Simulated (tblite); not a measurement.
## C₈H₂₄N₄Si: frequency calculation

System: C₈H₂₄N₄Si (tetrakis(dimethylamino)silane), SMILES CN(C)[Si](N(C)C)(N(C)C)N(C)C.
Method: GFN2-xTB harmonic vibrations, gas phase (tblite 0.8.0).

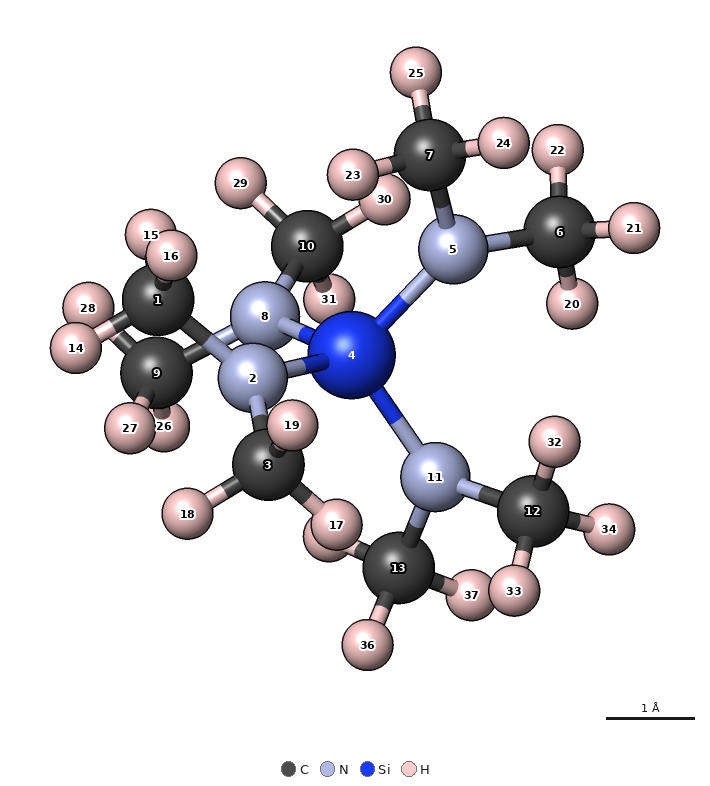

Fig. 1: The input geometry (ball-and-stick view, seen on its broad side; atoms are numbered from 1 in the order of the input).

The input:
```
{"job": {"kind": "ir", "xc": "GFN2-xTB", "basis": "xTB"}, "charge": 0, "multiplicity": 1}
C      0.864293     2.603570     0.573667
N     -0.090417     1.726393    -0.053049
C     -1.248442     2.433840    -0.530033
Si     0.003787     0.001250     0.012860
N     -0.491778    -0.629474     1.545576
C     -0.799903    -2.017822     1.774199
C     -0.371709     0.109986     2.773813
N      1.666328    -0.332092    -0.335097
C      2.420159     0.349565    -1.356620
C      2.328101    -1.526864     0.118264
N     -1.072017    -0.760711    -1.107181
C     -2.486003    -0.906727    -0.873826
C     -0.713374    -1.023608    -2.475298
H      1.227089     3.349238    -0.144361
H      1.707328     2.024678     0.936271
H      0.415703     3.147392     1.415733
H     -1.907934     1.748637    -1.049981
H     -0.947050     3.228061    -1.223389
H     -1.805504     2.900052     0.293282
H     -0.850630    -2.541004     0.825210
H     -1.765648    -2.113879     2.284884
H     -0.042419    -2.500275     2.406235
H     -0.210712     1.158527     2.552602
H     -1.289219     0.010268     3.365521
H      0.465171    -0.252835     3.385314
H      2.627624    -0.308261    -2.211254
H      1.863510     1.212529    -1.705999
H      3.383828     0.686360    -0.956046
H      3.342466    -1.289710     0.457888
H      1.774600    -1.958327     0.944096
H      2.406161    -2.276379    -0.680660
H     -2.710678    -0.650498     0.155983
H     -3.072825    -0.257521    -1.537045
H     -2.798631    -1.941045    -1.060184
H      0.362995    -0.964685    -2.587638
H     -1.175496    -0.302892    -3.162919
H     -1.044469    -2.026454    -2.768018
```

The first line tells a small driver script what to run in tblite; the rest is the geometry in Å.

Run on 2 CPU threads, shared host.

Launched with:
```bash
OMP_NUM_THREADS=2 python <driver script> task.json out
```

What the program printed:
```
mode    cm-1     km/mol
  1      45.0      0.21
  2      46.5      0.10
  3      49.9      1.04
  4      60.7      0.03
  5     105.2      1.17
  6     112.0      0.24
  7     119.1      2.75
  8     119.9      3.03
  9     129.2      1.34
 10     149.9      0.04
 11     168.4      7.00
 12     169.0      8.57
 13     173.1      4.45
 14     209.3      0.20
 15     215.3      4.35
 16     219.1      3.33
 17     221.1      4.02
 18     265.3      2.67
 19     269.4      4.95
 20     269.9      3.07
 21     272.6      7.43
 22     287.0      0.43
 23     300.4     17.79
 24     301.5     17.41
 25     307.6     10.10
 26     319.2      0.17
 27     421.1     16.07
 28     421.7     16.15
 29     427.4     12.30
 30     577.3      0.01
 31     717.1     96.67
 32     717.4     96.55
 33     745.2    116.54
 34    1030.5    193.24
 35    1030.7    192.42
 36    1034.0    195.99
 37    1044.4      0.60
 38    1052.5      3.84
 39    1053.5      3.26
 40    1053.8      4.82
 41    1054.6      1.82
 42    1095.8      0.05
 43    1096.3      0.13
 44    1096.6      0.09
 45    1098.7      0.28
 46    1125.9      2.24
 47    1126.2      3.93
 48    1126.4      5.68
 49    1127.0      2.57
 50    1210.7     47.37
 51    1211.3     46.97
 52    1213.9      4.24
 53    1218.2     85.06
 54    1299.1      6.68
 55    1305.2    119.96
 56    1305.5    115.16
 57    1313.2    117.57
 58    1408.3      0.07
 59    1409.8      3.69
 60    1410.0      3.67
 61    1414.1      3.52
 62    1421.0      0.87
 63    1421.0      0.33
 64    1422.3      0.27
 65    1422.4      0.25
 66    1473.4      3.54
 67    1473.6      3.66
 68    1478.3      0.07
 69    1480.3      4.12
 70    1489.1      1.66
 71    1489.8      1.73
 72    1491.8      0.60
 73    1496.4      0.01
 74    1505.1     14.42
 75    1506.2      6.76
 76    1506.6      7.70
 77    1508.1      0.90
 78    1515.7      0.42
 79    1517.5      2.50
 80    1518.0      3.53
 81    1519.0      1.77
 82    2864.7    136.89
 83    2865.9    119.62
 84    2866.4     37.59
 85    2868.0     37.55
 86    2869.0     18.47
 87    2870.1     93.86
 88    2870.3    100.32
 89    2871.9     58.49
 90    2907.0     55.41
 91    2909.3     51.49
 92    2910.8    113.79
 93    2911.8     21.08
 94    2915.3    186.28
 95    2917.5    160.50
 96    2921.2    145.71
 97    2924.2     41.34
 98    3054.9     33.57
 99    3057.4     40.18
100    3059.5     13.05
101    3059.8     16.77
102    3074.1     34.98
103    3074.8     18.25
104    3075.6     16.77
105    3078.3     17.02
```

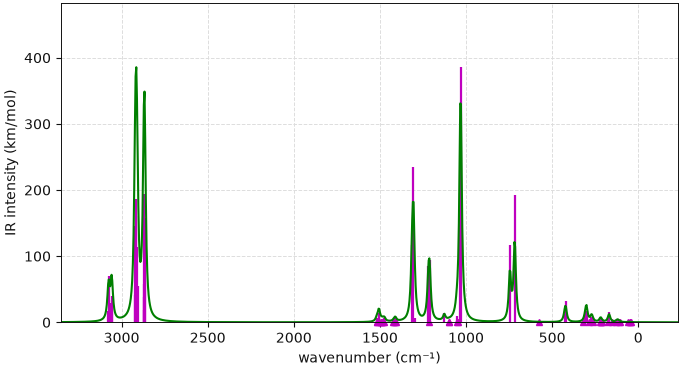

Fig. 2: Harmonic infrared spectrum, unscaled: sticks (degenerate modes added up, dark ones marked on the axis) with a Lorentzian envelope of 16 cm⁻¹ full width, scaled to the tallest stick. 105 modes from 45 to 3078 cm⁻¹, none imaginary. The strongest line is at 1031 cm⁻¹ (386 km/mol).

Summary:

| quantity | value |
| --- | --- |
| outcome | converged |
| total energy | −1166.3008 eV |
| zero-point energy | 203.5030 kcal/mol |
| wall time | 9.2 s (CPU time 18 s) |
| peak memory | 0.18 GiB |

Hardware used: 2 threads of AMD EPYC 7571. The machine was shared with other jobs.
